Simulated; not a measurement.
A series of calculations on Si₂NH₆

## 1. Relaxation

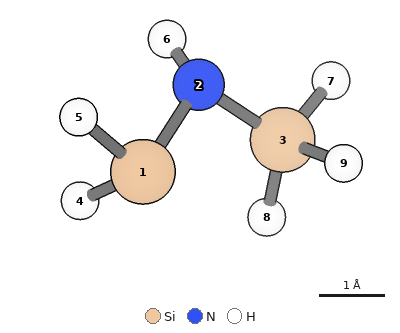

Starting structure of Si$_{2}$NH$_{6}$ (charge −1). Style: ball-and-stick. Shown at a tilt.

The run was meant to prepare an end point of a later path (inversion) calculation, from a guessed geometry; whether the relaxed structure still is that end point isn't judged here.

Theory: RKS PBE-D4/def2-SVP.

Input
```yaml
crystal:
  periodic: [false, false, false]
  atoms:
    - { symbol: Si, position_ang: [-1.2824, 0.7576, -0.48445] }
    - { symbol: "N", position_ang: [0.48019, 0.64339, -0.15533] }
    - { symbol: Si, position_ang: [0.51066, -0.72321, 0.83707] }
    - { symbol: H, position_ang: [-1.39609, -0.07005, -1.75832] }
    - { symbol: H, position_ang: [-1.28127, 2.11745, -1.15764] }
    - { symbol: H, position_ang: [1.17818, 0.7597, -0.88201] }
    - { symbol: H, position_ang: [1.94143, -1.13251, 1.05997] }
    - { symbol: H, position_ang: [-0.11727, -1.98754, 0.39038] }
    - { symbol: H, position_ang: [-0.03342, -0.36484, 2.15032] }
total_charge: -1
basis:
  gaussian: { orbitals: def2-SVP }
hamiltonian:
  xc: pbe
  dispersion: d4
relax:
  f_tol: 0.015
  max_steps: 40
output:
  orbitals: {}
```

Launched with:
```bash
dft run input.yaml --threads 1 --pin off --max-ram 2048MiB --backend cpu --events-out ev --progress --plain --runs-dir out
```

Q: Where does the relaxation end?

A: The energy falls by 32.7 kJ/mol in 9 accepted moves (10 points after the start). Largest force component: 1.3 eV/Å at the start, 0.0087 eV/Å at the end. The line search rejected the trial step at point 5 of the run, counted from 0. H4 moves most after the best rigid fit: 0.65 Å. By element the largest moves are H 0.65 Å, N 0.36 Å, Si 0.29 Å. Among the contacts that change: Si1–Si3 2.675 → 3.088 Å, Si1–N2 1.797 → 1.871 Å, Si3–H9 1.466 → 1.517 Å, Si1–H4 1.523 → 1.574 Å. Bond angles that change, for instance: Si1–N2–Si3 100.2° → 119.0°, N2–Si3–H9 108.8° → 114.7°, H8–Si3–H9 108.8° → 103.9°. Cost: 20 s on 1 thread of Arm Neoverse V2 (shared host), peak memory 0.11 GiB.

The structure at the end:

```xyz
9

Si   -1.4790    0.7985   -0.6957
N     0.2900    0.3614   -0.2731
Si    0.5879   -0.7992    0.9512
H    -1.4736    0.3827   -2.2136
H    -1.2515    2.3115   -1.0551
H     1.0731    0.5634   -0.9058
H     2.1001   -0.9619    1.1249
H     0.0971   -2.2321    0.7457
H     0.0558   -0.4244    2.3216
```

After the run, drawn alike:

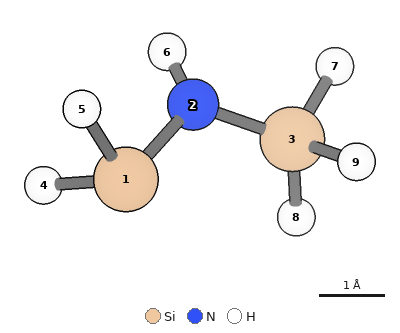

Limits of the set-up: the basis has no diffuse functions, which an anion needs.

## 2. Relaxation

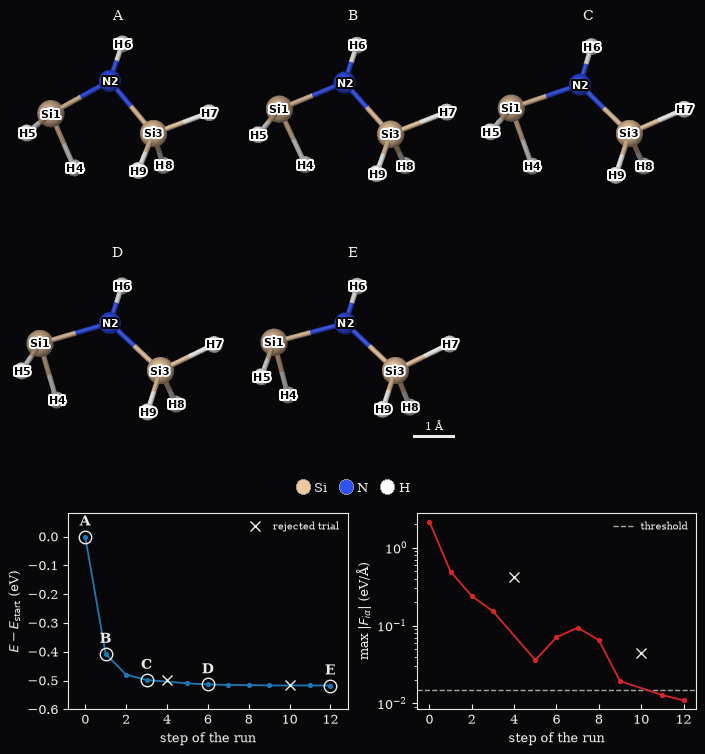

Frames of a relaxation of Si$_{2}$NH$_{6}$ (charge −1), marked on the history of the run. Style: ball-and-stick. Shown face on.

The run was meant to prepare an end point of a later path (inversion) calculation, from a guessed geometry; whether the relaxed structure still is that end point isn't judged here.

Method: RKS PBE-D4/def2-SVP.

The input:
```yaml
crystal:
  periodic: [false, false, false]
  atoms:
    - { symbol: Si, position_ang: [-1.2824, 0.7576, -0.48445] }
    - { symbol: "N", position_ang: [0.48019, 0.64339, -0.15533] }
    - { symbol: Si, position_ang: [0.51066, -0.72321, 0.83707] }
    - { symbol: H, position_ang: [-1.77261, -0.56733, 0.08557] }
    - { symbol: H, position_ang: [-1.66245, 1.61401, 0.70907] }
    - { symbol: H, position_ang: [1.17818, 0.7597, -0.88201] }
    - { symbol: H, position_ang: [1.94143, -1.13251, 1.05997] }
    - { symbol: H, position_ang: [-0.11727, -1.98754, 0.39038] }
    - { symbol: H, position_ang: [-0.03342, -0.36484, 2.15032] }
total_charge: -1
basis:
  gaussian: { orbitals: def2-SVP }
hamiltonian:
  xc: pbe
  dispersion: d4
relax:
  f_tol: 0.015
  max_steps: 40
```

Command:
```bash
dft run input.yaml --threads 1 --pin off --max-ram 2048MiB --backend cpu --events-out ev --progress --plain --runs-dir out
```

Describe the path.

Answer. The largest move after the best rigid fit is that of H4, 0.67 Å. By element the largest moves are H 0.67 Å, Si 0.36 Å, N 0.18 Å. Near-neighbour distances that change, for instance: Si1–Si3 2.675 → 3.159 Å, Si1–N2 1.797 → 1.884 Å, Si1–H4 1.523 → 1.578 Å, Si1–H5 1.517 → 1.570 Å. Bond angles that change, for instance: Si1–N2–Si3 100.2° → 122.7°, Si1–N2–H6 122.5° → 114.0°, H4–Si1–H5 96.7° → 91.1°. Over 10 accepted moves (12 points after the start) the energy falls by 0.517 eV. Largest force component: 2.2 eV/Å at the start, 0.011 eV/Å at the end. The line search rejected the trial steps at points 4, 10 of the run, counted from 0. From step 0 to 1: Si1 moves most (0.19 Å), energy −0.408 eV. From step 1 to 3: H4 moves most (0.23 Å), energy −0.091 eV. From step 3 to 6: H4 moves most (0.20 Å), energy −0.015 eV. From step 6 to 12: H4 moves most (0.22 Å), energy −0.004 eV.

```tsv
step	E − E(0), eV	largest force component, eV/Å	note
0	0.0000	2.1633	
1	-0.4075	0.4933	
2	-0.4794	0.2400	
3	-0.4981	0.1528	
4	-0.4975	0.4226	rejected
5	-0.5097	0.0361	
6	-0.5135	0.0705	
7	-0.5153	0.0939	
8	-0.5159	0.0650	
9	-0.5171	0.0193	
10	-0.5170	0.0440	rejected
11	-0.5172	0.0128	
12	-0.5173	0.0109
```

Limits of the set-up: the basis has no diffuse functions, which an anion needs.

## 3. Path

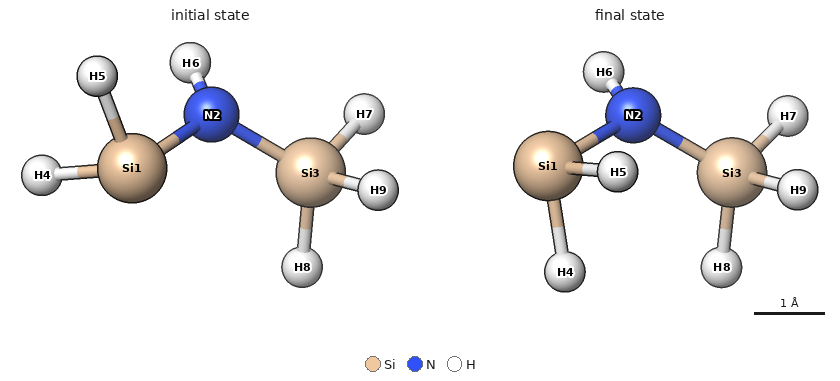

The two relaxed end points of a path for Si2NH6 (charge −1). The picture is a ball-and-stick view, seen at a tilt.

These are results of RKS PBE-D4/def2-SVP, not measurements.

Input
```yaml
crystal:
  periodic: [false, false, false]
  atoms:
    - { symbol: Si, position_ang: [-1.478647, 0.798004, -0.697087] }
    - { symbol: "N", position_ang: [0.290208, 0.360556, -0.274034] }
    - { symbol: Si, position_ang: [0.587596, -0.797441, 0.952826] }
    - { symbol: H, position_ang: [-1.473927, 0.37877, -2.21402] }
    - { symbol: H, position_ang: [-1.250155, 2.310026, -1.059927] }
    - { symbol: H, position_ang: [1.073221, 0.560636, -0.907392] }
    - { symbol: H, position_ang: [2.099733, -0.9608, 1.126487] }
    - { symbol: H, position_ang: [0.095767, -2.23046, 0.750617] }
    - { symbol: H, position_ang: [0.056215, -0.4193, 2.322521] }
total_charge: -1
basis:
  gaussian: { orbitals: def2-SVP }
hamiltonian:
  xc: pbe
  dispersion: d4
neb:
  order_check: false
  images: 7
  f_tol: 0.05
  max_iterations: 60
  initial_path: idpp
  final_atoms:
    - { symbol: Si, position_ang: [-0.85322725, 1.15083503, -1.435226] }
    - { symbol: "N", position_ang: [0.64599742, 0.50492669, -0.49387492] }
    - { symbol: Si, position_ang: [0.52046267, -0.65078797, 0.76628016] }
    - { symbol: H, position_ang: [-1.75388357, -0.13948445, -1.31253373] }
    - { symbol: H, position_ang: [-1.57037769, 1.80431015, -0.20149735] }
    - { symbol: H, position_ang: [1.50683013, 0.48788198, -1.04448267] }
    - { symbol: H, position_ang: [1.89577589, -1.01315728, 1.34651305] }
    - { symbol: H, position_ang: [-0.09716835, -2.01014214, 0.44013755] }
    - { symbol: H, position_ang: [-0.29439825, -0.13439101, 1.9346749] }
```

Launched with:
```bash
dft run input.yaml --threads 1 --pin off --max-ram 2048MiB --backend cpu --events-out ev --progress --plain --runs-dir out
```

Predict the minimum-energy path and its barrier.

Answer. Forward barrier 31.7 kcal/mol, backward barrier 32.5 kcal/mol, with image 4 at the top; the reaction energy is −0.8 kcal/mol. The motion is an umbrella inversion at Si1. No bond forms or breaks between the ends. Bond angles that change up to the highest image, for instance: H4–Si1–H5 91.9° → 120.9°, N2–Si1–H5 98.0° → 119.1°. The band converged in 12 iterations. The largest component of the band force went from 1.2 to 0.037 eV/Å. The climbing image converged on the top of the path. Its vibrational analysis gives one imaginary mode (835i cm⁻¹), as a transition state must have.

Energies of the converged images:

| image | path (Å) | E (kcal/mol) |
| --- | --- | --- |
| 0 | 0.00 | 0.0 |
| 1 | 0.44 | 0.6 |
| 2 | 0.89 | 3.8 |
| 3 | 1.33 | 13.7 |
| 4 | 1.77 | 31.7 |
| 5 | 2.11 | 17.9 |
| 6 | 2.44 | 0.9 |
| 7 | 2.77 | -0.7 |
| 8 | 3.11 | -0.8 |

The geometry at the top of the path:

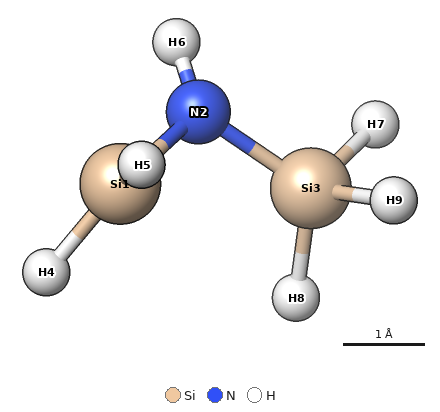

Limits of the set-up: the basis has no diffuse functions, which an anion needs.

The run took 2.4 min on 1 thread of Arm Neoverse V2, with other jobs on the host, peak memory 0.11 GiB.
